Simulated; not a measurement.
## Electronic structure of C2H8FNOSi in real space

The calculation's input:

```
crystal:
  periodic: [false, false, false]
  atoms:
    - { symbol: "N", position_ang: [-1.9143, -1.5865, 0.4312] }
    - { symbol: Si, position_ang: [-0.2792, -1.7582, 0.28] }
    - { symbol: C, position_ang: [0.5352, -0.1574, -0.2816] }
    - { symbol: O, position_ang: [0.2003, 1.0443, 0.3995] }
    - { symbol: C, position_ang: [0.8181, 2.1756, -0.0834] }
    - { symbol: F, position_ang: [0.5633, 2.3268, -1.3932] }
    - { symbol: H, position_ang: [-2.3095, -1.2402, -0.474] }
    - { symbol: H, position_ang: [-2.0888, -0.7434, 1.0459] }
    - { symbol: H, position_ang: [-0.0423, -2.8178, -0.6621] }
    - { symbol: H, position_ang: [0.2102, -2.1635, 1.6416] }
    - { symbol: H, position_ang: [0.3724, -0.044, -1.3208] }
    - { symbol: H, position_ang: [1.6671, -0.2643, -0.101] }
    - { symbol: H, position_ang: [0.3857, 3.0938, 0.4343] }
    - { symbol: H, position_ang: [1.869, 2.1056, 0.1124] }
basis:
  gaussian: { orbitals: def2-SVP }
hamiltonian:
  xc: blyp
relax:
  f_tol: 0.015
  max_steps: 40
output:
  orbitals: {}
```

Run with:

```sh
dft run input.yaml --threads 2 --pin off --max-ram 3072MiB --backend cpu --events-out ev --progress --plain --runs-dir out
```

The fields are those of the relaxed geometry.

All numbers below come from an electronic-structure code, RKS BLYP/def2-SVP.

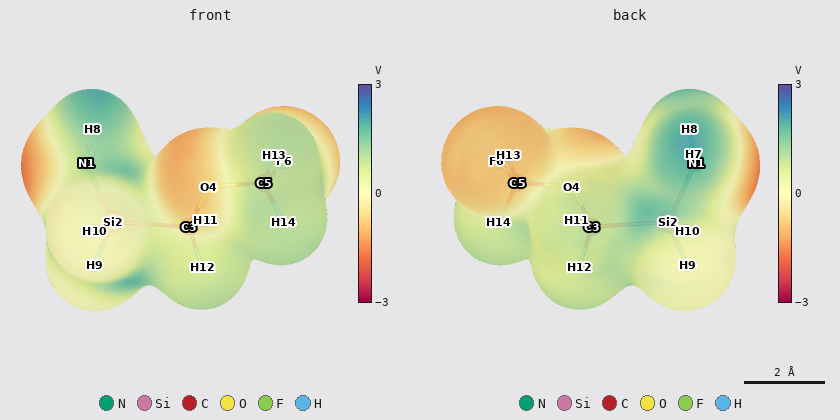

Figure 1. The electrostatic potential painted on the density surface at 0.004 e/bohr³, seen from the front and from behind; red is negative and blue positive.

Q: Describe the electrostatic potential map.

A: The most negative region (about −1.6 V, or −37 kcal/mol for a unit charge) lies over N1, the most positive (about +2.0 V, or +46 kcal/mol for a unit charge) over H7 and H8. N1 is a likely acceptor of a hydrogen bond.

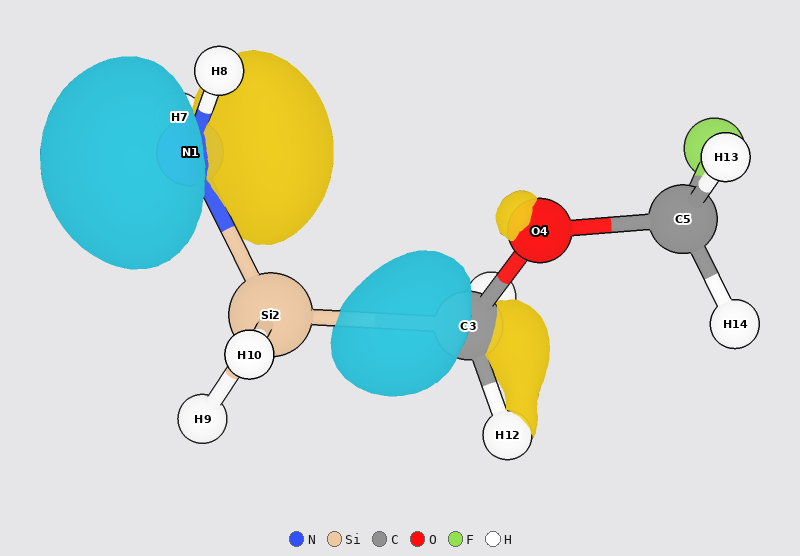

Figure 2. The HOMO at ±0.15 Å⁻³ᐟ² (yellow and cyan are the two phases), seen across its widest extent.

Q: Describe this orbital and give its energy.

A: It lies mainly on N1 (about 65 %) and C3 (about 10 %). Its energy is −5.57 eV.

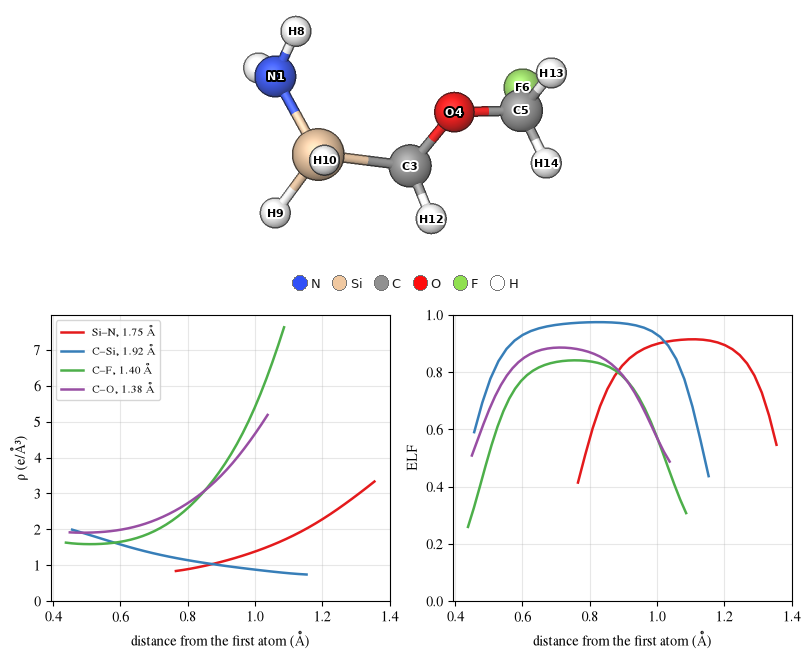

Figure 3. Electron density and electron localisation function along straight lines between neighbouring atoms. The curves leave out the atomic cores. The structure is drawn too.

Q: What can be read from the curves?

A: Si–N (1.75 Å): the density is about 1 e/Å³ at the midpoint; the ELF peaks at about 0.90 between the atoms, as expected for a polar covalent bond.
C–Si (1.92 Å): ρ at the midpoint is about 0.92 e/Å³; the ELF peaks at about 1 between the atoms: localised, covalent bonding.
C–F (1.40 Å): ρ at the midpoint is about 2 e/Å³, with its minimum of 1.6 e/Å³ about 0.5 Å from C; the ELF peaks at about 0.85 between the atoms, as expected for a shared but strongly polarised pair.
C–O (1.38 Å): the density is about 2.2 e/Å³ at the midpoint, with its minimum of 1.9 e/Å³ about 0.5 Å from C; the ELF peaks at about 0.90 between the atoms, as expected for a shared but strongly polarised pair.

Timing: the BLYP/def2-SVP relaxation behind this (14 atoms in its input) took 35 s of wall time on 2 threads of AMD EPYC 7R13 (Zen 3), with a peak memory of 0.21 GiB. The host was shared, so the time is rough. The program was a development build.
